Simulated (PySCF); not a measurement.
## Electronic structure of C7H9FS (SMILES F/C=C\[C@H]1CCCC1=S) in real space

Input

```
{"job": {"kind": "uv", "xc": "wB97X-D", "basis": "def2-SVPD", "dynamic": true, "nstates": 6, "ntriplets": 0}, "charge": 0, "multiplicity": 1}
F      2.746070    -0.802378    -1.806564
C      2.875069    -0.649876    -0.485819
C      1.898842    -0.208603     0.299852
C      0.521853     0.184543    -0.120814
C     -0.135559    -0.543096    -1.301616
C     -1.603387    -0.145921    -1.173784
C     -1.851811    -0.195738     0.333657
C     -0.526438     0.124257     0.978700
S     -0.272522     0.353119     2.563131
H      3.871674    -0.925991    -0.131102
H      2.123531    -0.108606     1.366140
H      0.537497     1.266869    -0.381176
H      0.317529    -0.282815    -2.266416
H     -0.015909    -1.631327    -1.166299
H     -1.745019     0.882401    -1.546208
H     -2.282011    -0.794467    -1.745577
H     -2.655756     0.453941     0.708869
H     -2.114559    -1.221011     0.651415
```

Launched as:

```sh
OMP_NUM_THREADS=1 python probes_run.py task.json out
```

Geometry: PBE0-D3(BJ)/def2-SVP.

Level of theory: PySCF, wB97X-D/def2-SVPD, SCF density, gas phase.

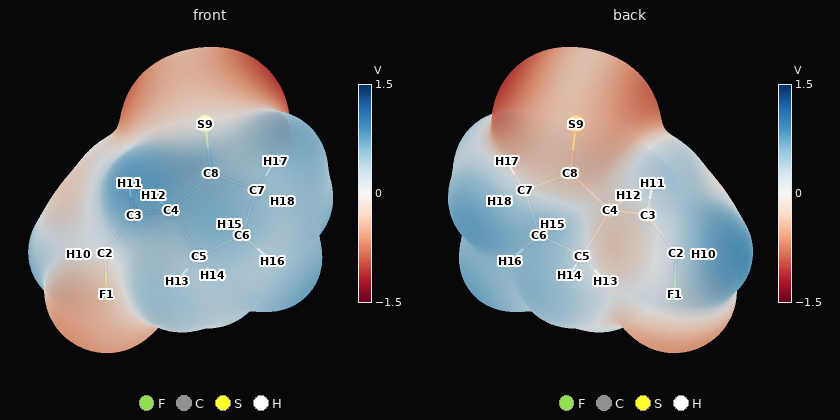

Figure 1. The electrostatic potential painted on the density surface at 0.001 e/bohr³, seen from the front and from behind; the colour scale runs from red (negative) to blue (positive).

Describe the electrostatic potential map.

The most negative region (about −1.0 V) lies over S9, the most positive (about +0.9 V) over H10 and H12.

What dipole moment does the calculation give?

Its dipole moment is 1.99 D.

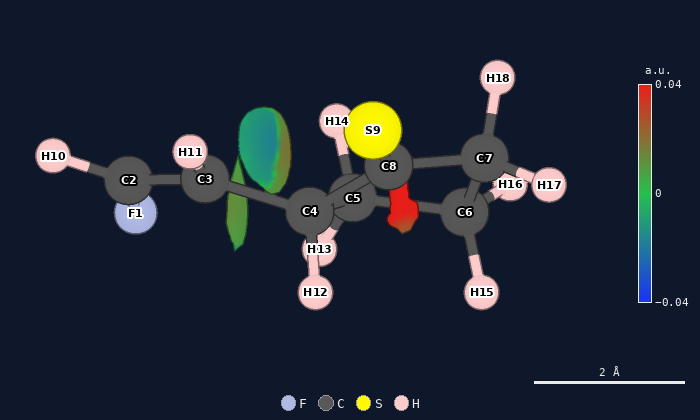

Figure 2. Non-covalent interaction (NCI) plot: the surface where the reduced density gradient is 0.6, for densities under 0.05 a.u., coloured by sign(λ₂)ρ; seen from one side.

What holds or crowds the atoms apart from the covalent bonds?

- Between H11 and C3 on one side and S9 and C8 on the other: a weak contact, attractive (blue-green) on one side and crowded (olive to red) on the other
- Between H13 and C5 on one side and F1 and C2 on the other: a weak contact, attractive (blue-green) on one side and crowded (olive to red) on the other
- Inside the ring or cage of C4, C5, C6, C7 and C8: steric crowding (red)

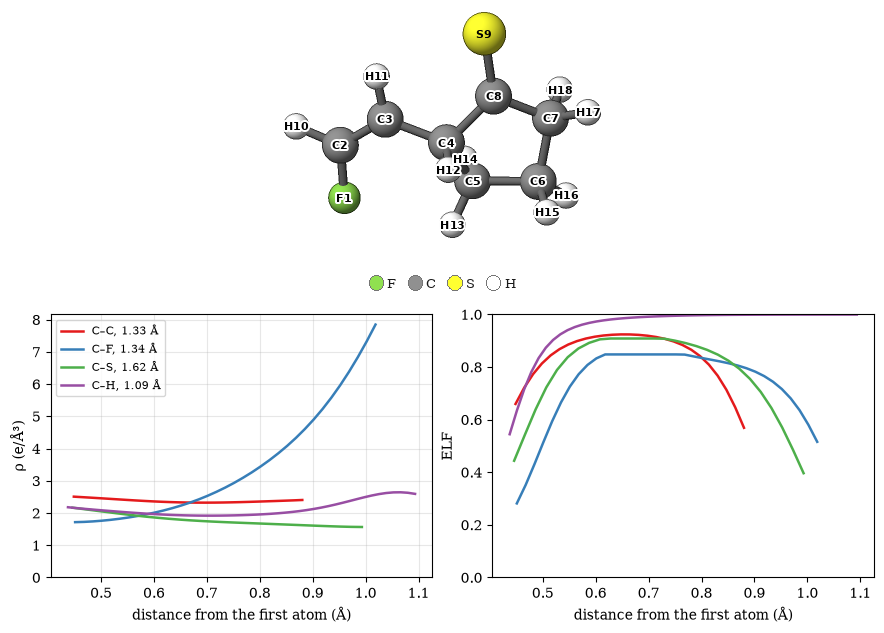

Figure 3. Total electron density and ELF along straight lines between neighbouring atoms. The curves leave out the atomic cores. The structure is drawn too.

What kind of bonding do the profiles show?

C–C (1.33 Å): ρ is about 2.3 e/Å³ halfway; the ELF peaks at about 0.90 between the atoms; a multiple bond.
C–F (1.34 Å): the density is about 2.3 e/Å³ at the midpoint; the ELF peaks at about 0.85 between the atoms; a polar covalent bond.
C–S (1.62 Å): ρ at the midpoint is about 1.7 e/Å³; the ELF peaks at about 0.90 between the atoms, as expected for localised, covalent bonding.
C–H (1.09 Å): ρ at the midpoint is about 2 e/Å³; the ELF climbs to about 1 towards the hydrogen, as it does in any bond to H: a covalent bond by its length.

Run time: the TDDFT wB97X-D/def2-SVPD run behind this (18 atoms in its input) took 3.4 min (wall time) on one thread (processor not recorded).
